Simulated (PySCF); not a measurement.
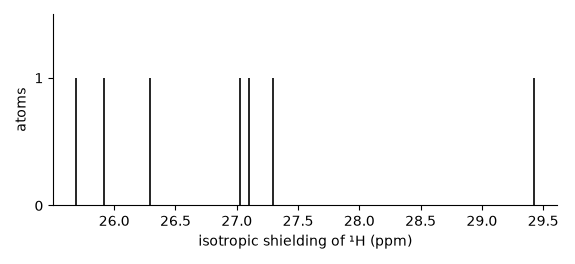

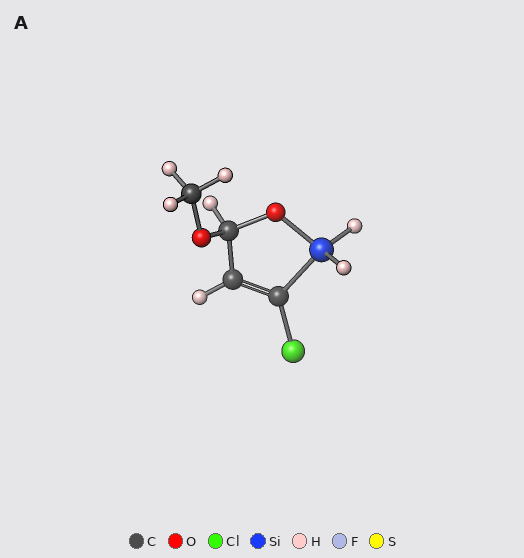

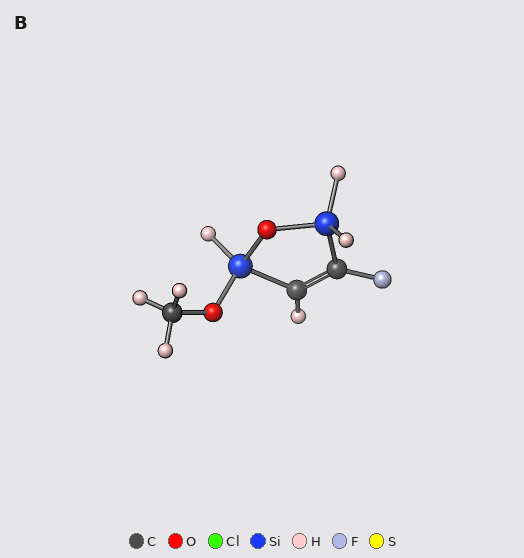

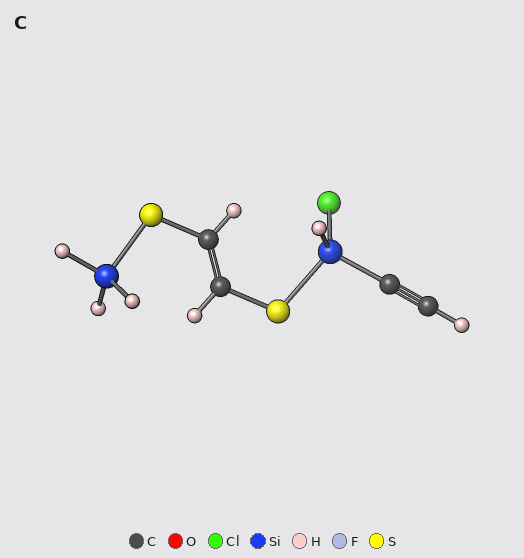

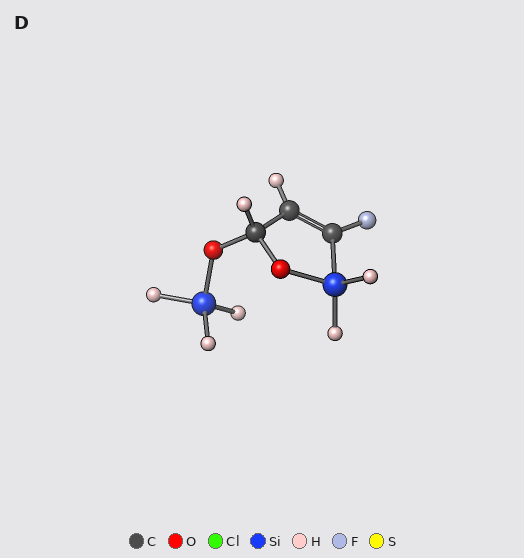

The sticks are computed shieldings of one of the molecules, for one fixed geometry (GFN2-xTB) with near-equal lines merged to their mean. Low shielding means a high chemical shift. Method: GIAO PBE0/pcSseg-1 NMR shielding, non-relativistic, gas phase (PySCF 2.14.0).

Match the spectrum to a structure.

C, `C#C[Si@@H](Cl)S/C=C/S[SiH3]`. Its 7 H atoms give lines at 25.69, 25.92, 26.30, 27.03, 27.10, 27.29, 29.43 ppm.

The geometry is semi-empirical. Around Si such bond lengths and angles can be off by a tenth of an ångström or more and by several degrees, and values that hang on the shape move with them.

Run times: 4 timed runs behind this (PBE0/pcSseg-1 NMR shielding; inputs of 15 to 16 atoms) needed 30 to 57 s of wall time each, on one thread of Arm Neoverse V1 or Arm Neoverse V2. The hosts were shared, so the times are rough.
